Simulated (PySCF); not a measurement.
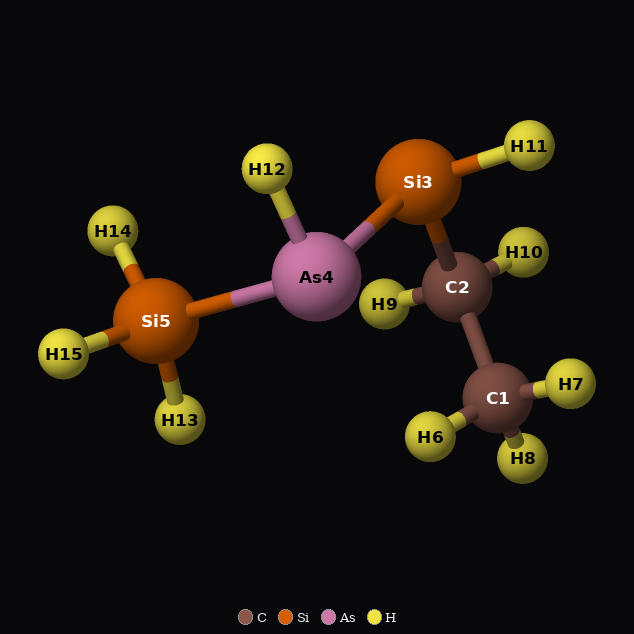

Charge 0, doublet. The computed structure is the end point of a GFN2-xTB optimisation. No frequency run is at hand to confirm it as a minimum. Method: UKS B3LYP, def2-TZVP-core on As, pcH-1 on C H Si, non-relativistic (PySCF 2.14.0).

Give the isotropic hyperfine couplings (Fermi-contact term alone) of C1, C2, Si3, Si5, H6, H7, H8, H9, H10, H11, H12, H13, H14, H15.

| atom | isotope | a_iso (MHz) |
| --- | --- | --- |
| C1 | 13C | 29.0 |
| C2 | 13C | 17.3 |
| Si3 | 29Si | −481.7 |
| Si5 | 29Si | −14.7 |
| H6 | 1H | 0.2 |
| H7 | 1H | 1.2 |
| H8 | 1H | 23.9 |
| H9 | 1H | 2.9 |
| H10 | 1H | −2.7 |
| H11 | 1H | 61.9 |
| H12 | 1H | 23.2 |
| H13 | 1H | −0.4 |
| H14 | 1H | 1.8 |
| H15 | 1H | −1.5 |

The geometry is semi-empirical. Around As, Si such bond lengths and angles can be off by a tenth of an ångström or more and by several degrees, and values that hang on the shape move with them.

The PySCF run behind this (15 atoms in its input) took 3.1 min of wall time on one thread of Arm Neoverse V2, with a peak memory of 1.3 GiB. The host was shared with other jobs, which can slow a run.
